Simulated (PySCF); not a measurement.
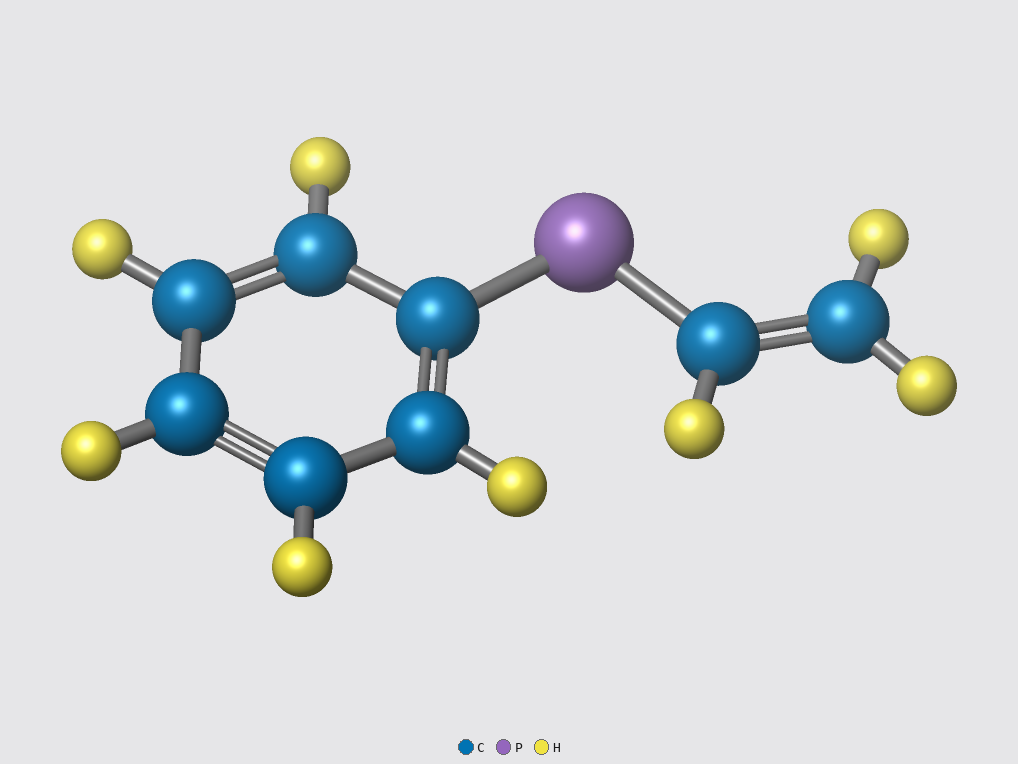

State: charge −1, singlet. The computed structure is the end point of a GFN2-xTB optimisation. No frequency run is at hand to confirm it as a minimum.

Question: Give the formula.

Answer: C8H8P(-), 17 atoms: 8 carbon, 8 hydrogen and 1 phosphorus.

Question: Name some functional groups or characteristic bonds that it holds.

Answer: Among them: alkene.

Run time: the TDDFT B3LYP/def2-SVPD run behind this (17 atoms in its input) needed 40 s of wall time on one thread (processor not recorded).
